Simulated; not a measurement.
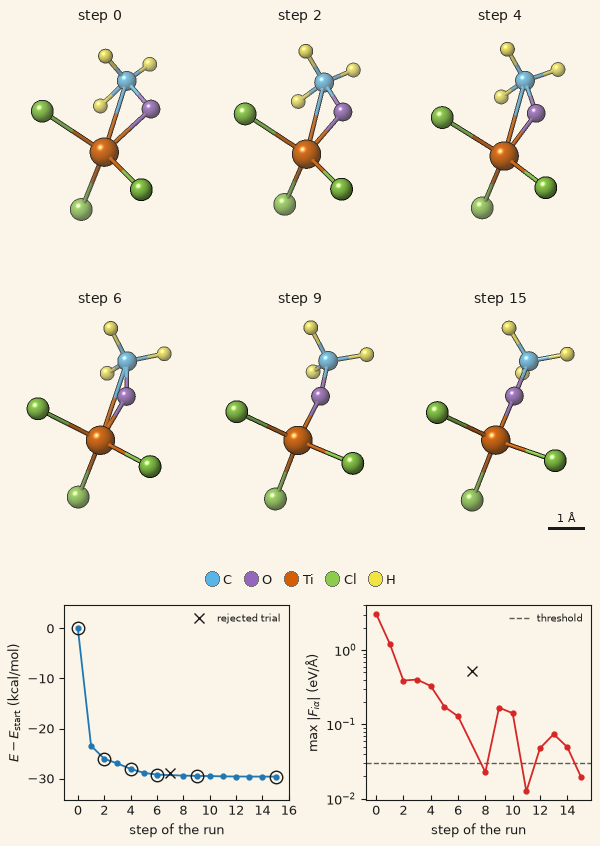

Frames of a relaxation of CH₃Cl₃OTi (coarse preliminary run), marked on the history of the run. Style: ball-and-stick. Shown from a free direction.

The start comes from a force field.

All numbers below come from an electronic-structure code, RKS PBE-D4/def2-SVP. (force threshold 0.03 eV/Å; at most 200 steps)

### What happens along the run?

The atom that moves furthest after the best rigid fit is the O atom (1.05 Å). By element the largest moves are O 1.05 Å, H 0.96 Å, Cl 0.77 Å, Ti 0.30 Å, C 0.16 Å. Some distances before and after: H–Ti 2.690 → 3.645 Å, C–Ti 2.754 → 3.129 Å, O–Ti 1.992 → 1.732 Å, Cl–Ti 2.352 → 2.197 Å. Among the angles between lasting bonds that change: C–O–Ti 107.5° → 178.3°, H–C–H 113.9° → 108.9°, O–C–H 106.8° → 109.9°. After 14 accepted moves (15 points after the start) the energy has fallen by 29.6 kcal/mol. Largest force component: 3.1 eV/Å at the start, 0.02 eV/Å at the end. The line search rejected the trial step at point 7 of the run, counted from 0. The forces were under the threshold at step 8 (counted from 0), but the run went on from there. The run took 37 s on 4 threads of Arm Neoverse V2, with other jobs on the host. From step 0 to 2: the O atom moves most (0.27 Å), energy −26.1 kcal/mol. From step 2 to 4: an H atom moves most (0.22 Å), energy −2.02 kcal/mol. From step 4 to 6: a Cl atom moves most (0.34 Å), energy −1.15 kcal/mol. From step 6 to 9: an H atom moves most (0.19 Å), energy −0.25 kcal/mol. From step 9 to 15: an H atom moves most (0.25 Å), energy −0.14 kcal/mol.
